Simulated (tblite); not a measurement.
C3H13Si3 (charge −1): geometry relaxation (part 1 of 2)

System: C3H13Si3, charge −1.
Method: GFN2-xTB geometry optimisation, gas phase (tblite 0.8.0).

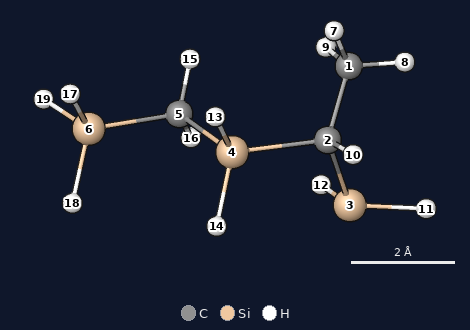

Fig. 1: The input geometry (ball-and-stick view, seen at a tilt; atoms are numbered from 1 in the order of the input). Bond lengths as drawn: C–C 1.53 Å, C–H 1.08 to 1.10 Å, C–Si 1.84 to 1.89 Å and H–Si 1.48 to 1.50 Å.

Input:
```
{"job": {"xc": "GFN2-xTB", "basis": "xTB", "kind": "relax"}, "charge": -1, "multiplicity": 1}
C     -1.879300     1.087600     0.686100
C     -1.314800     0.692800    -0.682000
Si    -2.061400    -0.852200    -1.431700
Si     0.547900     0.350900    -0.683800
C      1.066300    -0.824500     0.673600
Si     2.895700    -1.004600     0.539700
H     -1.396500     1.995100     1.068400
H     -2.953700     1.311200     0.612700
H     -1.762100     0.298500     1.440700
H     -1.486100     1.517200    -1.363500
H     -3.514900    -0.609200    -1.695800
H     -1.959900    -1.994900    -0.491700
H      1.215100     1.653600    -0.467400
H      0.964400    -0.152300    -2.018300
H      0.783300    -0.422100     1.650800
H      0.578100    -1.795200     0.565900
H      3.596400     0.295800     0.749800
H      3.299800    -1.586400    -0.766500
H      3.371900    -1.929900     1.605400
```

The first line tells a small driver script what to run in tblite; the rest is the geometry in Å.

Run on 1 CPU thread, shared host.

Launch command:
```bash
OMP_NUM_THREADS=1 python <driver script> task.json out
```

What the program printed:
```
step      E/eV     max force
  0    -498.70594    1.908
  1    -498.81333    1.136
  2    -498.89345    0.745
  3    -498.93676    0.708
  4    -498.97323    0.453
  5    -498.99270    0.290
  6    -499.00582    0.259
  7    -499.01599    0.303
  8    -499.02741    0.294
  9    -499.03610    0.206
 10    -499.04227    0.216
 11    -499.04798    0.225
 12    -499.05533    0.212
 13    -499.06370    0.191
 14    -499.07178    0.210
 15    -499.07927    0.199
 16    -499.08703    0.214
 17    -499.09486    0.192
 18    -499.10264    0.191
 19    -499.11113    0.220
 20    -499.12115    0.265
 21    -499.13285    0.335
 22    -499.14484    0.338
 23    -499.15487    0.256
 24    -499.16314    0.240
 25    -499.17066    0.232
 26    -499.17645    0.172
 27    -499.18027    0.135
 28    -499.18334    0.169
 29    -499.18669    0.191
 30    -499.19112    0.206
 31    -499.19792    0.188
 32    -499.20637    0.217
 33    -499.21304    0.261
 34    -499.22056    0.209
 35    -499.22611    0.202
 36    -499.22998    0.167
 37    -499.23298    0.121
 38    -499.23579    0.154
 39    -499.23834    0.155
 40    -499.24046    0.131
 41    -499.24205    0.095
 42    -499.24318    0.091
 43    -499.24422    0.088
 44    -499.24524    0.086
 45    -499.24644    0.103
 46    -499.24764    0.106
 47    -499.24863    0.081
 48    -499.24946    0.093
 49    -499.25038    0.095
 50    -499.25143    0.094
 51    -499.25239    0.075
 52    -499.25319    0.068
 53    -499.25398    0.074
 54    -499.25498    0.087
 55    -499.25611    0.105
 56    -499.25709    0.084
 57    -499.25791    0.075
 58    -499.25879    0.100
 59    -499.25986    0.095
 60    -499.26084    0.077
 61    -499.26153    0.059
 62    -499.26201    0.053
 63    -499.26246    0.053
 64    -499.26299    0.056
 65    -499.26352    0.051
 66    -499.26416    0.062
 67    -499.26497    0.091
 68    -499.26593    0.089
 69    -499.26680    0.085
 70    -499.26744    0.069
 71    -499.26794    0.051
 72    -499.26846    0.050
 73    -499.26902    0.055
 74    -499.26953    0.055
 75    -499.26997    0.052
 76    -499.27036    0.062
 77    -499.27068    0.061
 78    -499.27096    0.037
 79    -499.27123    0.032
 80    -499.27139    0.031
 81    -499.27166    0.032
 82    -499.27187    0.034
 83    -499.27210    0.032
 84    -499.27233    0.036
 85    -499.27259    0.037
 86    -499.27283    0.029
 87    -499.27304    0.033
 88    -499.27327    0.035
 89    -499.27353    0.049
 90    -499.27377    0.047
 91    -499.27395    0.029
 92    -499.27405    0.023
 93    -499.27415    0.020
 94    -499.27427    0.027
 95    -499.27440    0.030
 96    -499.27453    0.031
 97    -499.27464    0.029
 98    -499.27474    0.032
 99    -499.27485    0.030
100    -499.27500    0.027
101    -499.27518    0.034
102    -499.27536    0.033
103    -499.27556    0.031
104    -499.27571    0.028
105    -499.27583    0.020
106    -499.27593    0.018
107    -499.27603    0.019
108    -499.27615    0.021
109    -499.27625    0.022
110    -499.27634    0.021
111    -499.27646    0.029
112    -499.27660    0.032
113    -499.27675    0.036
114    -499.27690    0.030
115    -499.27703    0.028
116    -499.27718    0.027
117    -499.27734    0.035
118    -499.27749    0.035
119    -499.27761    0.027
120    -499.27774    0.025
121    -499.27789    0.027
122    -499.27803    0.024
123    -499.27811    0.018
124    -499.27816    0.017
125    -499.27819    0.014
126    -499.27823    0.015
127    -499.27828    0.013
128    -499.27832    0.015
129    -499.27835    0.013
130    -499.27838    0.016
131    -499.27842    0.017
132    -499.27845    0.012
133    -499.27847    0.013
134    -499.27850    0.015
135    -499.27853    0.018
136    -499.27856    0.016
137    -499.27858    0.011
138    -499.27861    0.014
139    -499.27863    0.014
140    -499.27866    0.017
141    -499.27868    0.014
142    -499.27872    0.014
143    -499.27876    0.023
144    -499.27881    0.027
145    -499.27888    0.024
146    -499.27894    0.020
147    -499.27898    0.013
148    -499.27902    0.014
149    -499.27907    0.021
150    -499.27912    0.029
151    -499.27920    0.028
152    -499.27928    0.023
153    -499.27935    0.020
154    -499.27940    0.018
155    -499.27945    0.018
156    -499.27948    0.017
157    -499.27952    0.012
158    -499.27954    0.010
159    -499.27956    0.011
160    -499.27959    0.012
161    -499.27962    0.014
162    -499.27966    0.014
163    -499.27969    0.010
164    -499.27971    0.010
165    -499.27973    0.010
166    -499.27975    0.013
167    -499.27977    0.015
168    -499.27980    0.013
169    -499.27982    0.013
170    -499.27984    0.012
171    -499.27988    0.019
172    -499.27992    0.024
173    -499.27997    0.023
174    -499.28001    0.016
175    -499.28005    0.018
176    -499.28009    0.018
177    -499.28015    0.018
178    -499.28020    0.017
179    -499.28026    0.018
180    -499.28032    0.029
181    -499.28039    0.034
182    -499.28048    0.036
183    -499.28058    0.028
184    -499.28067    0.024
185    -499.28076    0.026
186    -499.28089    0.033
187    -499.28103    0.039
188    -499.28115    0.036
189    -499.28122    0.021
190    -499.28127    0.014
191    -499.28131    0.017
192    -499.28137    0.024
193    -499.28142    0.024
194    -499.28146    0.016
195    -499.28148    0.010
196    -499.28149    0.008
197    -499.28151    0.010
198    -499.28152    0.011
199    -499.28153    0.009
200    -499.28154    0.006
201    -499.28154    0.005
202    -499.28155    0.005
203    -499.28155    0.005
204    -499.28156    0.006
205    -499.28156    0.006
206    -499.28157    0.005
207    -499.28157    0.005
208    -499.28158    0.005
209    -499.28159    0.006
210    -499.28159    0.007
211    -499.28160    0.006
212    -499.28161    0.007
213    -499.28162    0.007
214    -499.28163    0.010
215    -499.28164    0.010
216    -499.28165    0.009
217    -499.28167    0.012
218    -499.28168    0.011
219    -499.28170    0.010
220    -499.28172    0.012
221    -499.28174    0.011
222    -499.28177    0.014
223    -499.28179    0.014
224    -499.28181    0.010
225    -499.28183    0.011
226    -499.28185    0.009
227    -499.28186    0.008
228    -499.28187    0.009
229    -499.28189    0.010
230    -499.28190    0.009
231    -499.28192    0.009
232    -499.28193    0.009
233    -499.28194    0.010
234    -499.28195    0.011
235    -499.28196    0.007
236    -499.28197    0.006
237    -499.28198    0.007
238    -499.28198    0.011
239    -499.28199    0.012
240    -499.28200    0.009
241    -499.28201    0.006
242    -499.28201    0.005
243    -499.28202    0.007
244    -499.28202    0.007
245    -499.28203    0.005
246    -499.28203    0.005
247    -499.28204    0.003
```

Trajectory as extended XYZ (Å, eV, eV/Å), 12 frames, from step=0 to step=247:
```
19
Properties=species:S:1:pos:R:3:forces:R:3 step=0 energy=-498.70594
C    -1.8793    1.0876    0.6861   -0.1570   0.1930  -0.0390
C    -1.3148    0.6928   -0.6820    0.2130  -0.0420   1.0990
Si   -2.0614   -0.8522   -1.4317    0.1080  -0.9560  -1.2120
Si    0.5479    0.3509   -0.6838   -1.4780   0.2820  -1.1730
C     1.0663   -0.8245    0.6736   -0.1880  -0.2340   0.4160
Si    2.8957   -1.0046    0.5397    0.8970  -0.2470   0.0890
H    -1.3965    1.9951    1.0684    0.0620   0.0350   0.1310
H    -2.9537    1.3112    0.6127    0.1430  -0.1090  -0.0260
H    -1.7621    0.2985    1.4407    0.0680   0.0900  -0.2710
H    -1.4861    1.5172   -1.3635   -0.1050   0.2700  -0.2630
H    -3.5149   -0.6092   -1.6958    0.2980   0.0050   0.4630
H    -1.9599   -1.9949   -0.4917   -0.2700   0.4100   0.2490
H     1.2151    1.6536   -0.4674    0.4100   0.0810   0.1860
H     0.9644   -0.1523   -2.0183    0.0630   0.1680   0.3810
H     0.7833   -0.4221    1.6508   -0.0130  -0.0810  -0.1200
H     0.5781   -1.7952    0.5659   -0.0530   0.2150  -0.0400
H     3.5964    0.2958    0.7498   -0.0930  -0.3770  -0.0680
H     3.2998   -1.5864   -0.7665   -0.0120   0.1750   0.3430
H     3.3719   -1.9299    1.6054    0.1060   0.1220  -0.1410
19
Properties=species:S:1:pos:R:3:forces:R:3 step=22 energy=-499.14484
C    -1.9374    1.1066    0.6826   -0.0230   0.0730   0.0770
C    -1.3920    0.7677   -0.6848    0.0960  -0.0420   0.0360
Si   -1.8619   -0.9857   -1.3512    0.1500   0.0940   0.0340
Si    0.4417    0.3942   -0.7948    0.1020  -0.0240   0.0300
C     1.0691   -0.8301    0.5364   -0.1450   0.0530  -0.0480
Si    2.9205   -1.0795    0.5518   -0.1520   0.0220  -0.0320
H    -1.5093    1.9980    1.1491    0.2210   0.2350  -0.1000
H    -3.0127    1.2755    0.6261   -0.1670  -0.1170   0.0670
H    -1.7444    0.2838    1.3692   -0.1110  -0.0880   0.0300
H    -1.6362    1.5644   -1.3979   -0.0370  -0.0320   0.0030
H    -3.2919   -0.7721   -1.7804    0.0810  -0.0870  -0.0030
H    -2.1115   -1.7037   -0.0480   -0.0960   0.0110  -0.0570
H     1.2942    1.5984   -0.3936   -0.0640   0.0210  -0.0320
H     0.9794    0.0771   -2.1211   -0.0190   0.0060  -0.0330
H     0.7506   -0.4042    1.4928    0.0530  -0.1480  -0.0130
H     0.5475   -1.7802    0.4229    0.0600   0.0420   0.0410
H     3.6632    0.1578    0.8023    0.0510   0.1250  -0.0190
H     3.4316   -1.6601   -0.6902    0.0180  -0.0180  -0.1000
H     3.3896   -1.9767    1.6216   -0.0170  -0.1220   0.1170
19
Properties=species:S:1:pos:R:3:forces:R:3 step=44 energy=-499.24524
C    -1.9412    1.2161    0.7491    0.0040  -0.0230  -0.0250
C    -1.4442    0.7903   -0.6149   -0.0550  -0.0270  -0.0180
Si   -1.6824   -1.0258   -1.2277    0.0480   0.0670  -0.0080
Si    0.3735    0.3426   -0.7991    0.0100   0.0450   0.0600
C     1.0501   -0.8702    0.5114   -0.0010  -0.0410   0.0160
Si    2.9008   -1.0839    0.5217    0.0000  -0.0100   0.0090
H    -1.4926    2.1614    1.0828    0.0070  -0.0200  -0.0410
H    -3.0292    1.3447    0.7610    0.0190  -0.0050  -0.0180
H    -1.6960    0.4561    1.4927    0.0140   0.0010  -0.0080
H    -1.7218    1.5330   -1.3698    0.0170   0.0080   0.0330
H    -2.9208   -1.0015   -2.0684   -0.0230   0.0160  -0.0230
H    -2.2590   -1.7049   -0.0262   -0.0710  -0.0200   0.0440
H     1.2091    1.5878   -0.3843   -0.0090  -0.0040   0.0070
H     0.9337    0.1648   -2.1474    0.0140   0.0000  -0.0430
H     0.7241   -0.5104    1.4888    0.0170   0.0240   0.0040
H     0.5829   -1.8432    0.3758   -0.0010  -0.0570   0.0400
H     3.6621    0.1468    0.7758   -0.0100   0.0240   0.0000
H     3.4210   -1.6578   -0.7267   -0.0110   0.0100  -0.0130
H     3.3203   -2.0146    1.5981    0.0300   0.0080  -0.0170
19
Properties=species:S:1:pos:R:3:forces:R:3 step=67 energy=-499.26497
C    -1.9277    1.2223    0.7381   -0.0280  -0.0030   0.0340
C    -1.4475    0.7682   -0.6182    0.0530   0.0620   0.0400
Si   -1.7006   -1.0493   -1.1961   -0.0580  -0.0170  -0.0180
Si    0.3635    0.2819   -0.7338   -0.0060   0.0050  -0.0410
C     1.0482   -0.9130    0.5905    0.0370   0.0070   0.0050
Si    2.9024   -1.0588    0.4911    0.0520  -0.0220   0.0160
H    -1.4805    2.1811    1.0322    0.0020  -0.0310  -0.0090
H    -3.0151    1.3413    0.7735   -0.0340   0.0030  -0.0290
H    -1.6576    0.4850    1.4951    0.0030   0.0000   0.0210
H    -1.6880    1.5154   -1.3785   -0.0030   0.0200  -0.0030
H    -2.7928   -0.9682   -2.2223    0.0310   0.0000  -0.0060
H    -2.5181   -1.6463   -0.0891   -0.0030  -0.0050   0.0110
H     1.2045    1.5298   -0.3150   -0.0300  -0.0150  -0.0340
H     0.9229    0.0980   -2.0845    0.0160  -0.0050   0.0020
H     0.7774   -0.5163    1.5701   -0.0320  -0.0050   0.0090
H     0.5832   -1.8939    0.5081    0.0170   0.0040   0.0280
H     3.5982    0.2144    0.7273    0.0040  -0.0260   0.0130
H     3.3682   -1.5680   -0.8045   -0.0100  -0.0050  -0.0110
H     3.4497   -1.9921    1.5085   -0.0110   0.0320  -0.0260
```

Run time: the GFN2-xTB geometry optimisation behind this (19 atoms in its input) took 1.5 s of wall time on one thread of AMD EPYC 9R45. The machine was shared, so the time is rough.
